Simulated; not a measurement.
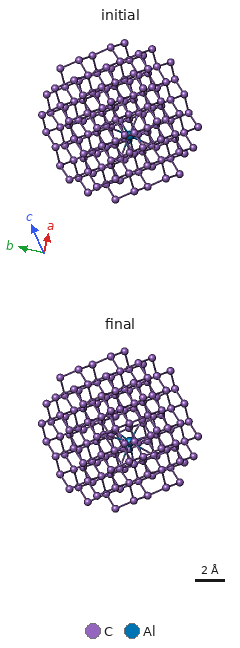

The structure of a defect cell of composition C128Al (cell charge +2) before (top) and after (bottom) a relaxation, at one scale.

A ball-and-stick model of the atoms within 5.8 Å of the atom that moves most (axes of the cell of the calculation (origin shifted)), seen from a free direction.

The atoms of the start lie slightly off their symmetric places, so part of the fall in energy undoes that.

Method: DFT, PBEsol, PAW, plane waves. Settings: plane-wave cutoff 420 eV; k-point mesh 1 × 1 × 1; mesh shifted by (0.25, 0.25, 0.25); collinear spin; atoms relaxed in a fixed cell; force threshold 0.03 eV/Å; at most 80 steps.

Describe what moved and what it gained.

The atom that moves furthest is a C atom (0.43 Å roughly along [0 3 −1]). By element the largest moves are C 0.43 Å, Al 0.22 Å. The cell stays as it was. Near-neighbour distances that change, for instance: C–C 1.546 → 2.244 Å, Al–C 1.762 → 2.072 Å, Al–C 1.538 → 1.783 Å, Al–C 1.525 → 1.727 Å. Bonds break, among them: C–C (1.55 → 2.24 Å). Bond angles that change, for instance: C–C–Al 179.8° → 152.2°, C–C–C 110.4° → 96.1°, C–C–Al 126.6° → 113.6°. After 12 geometry steps the energy has fallen by 11.672 eV per cell of the calculation. The largest force component goes from 8.5 to 0.0038 eV/Å.

Limits of the set-up: the cell is charged, on a uniform background, and energies carry no finite-size correction.

Timing: the PBEsol relaxation behind this (129 atoms in its input) needed 24 s (wall time) on one NVIDIA GB300 GPU, with 8 threads of Arm Neoverse V2. Command: `dft run in.yaml --threads 8 --pin off --max-ram 118750MiB --runs-dir r --events-out ev --progress --plain --backend cuda --devices 0,`. The host was shared, and the program was a development build.
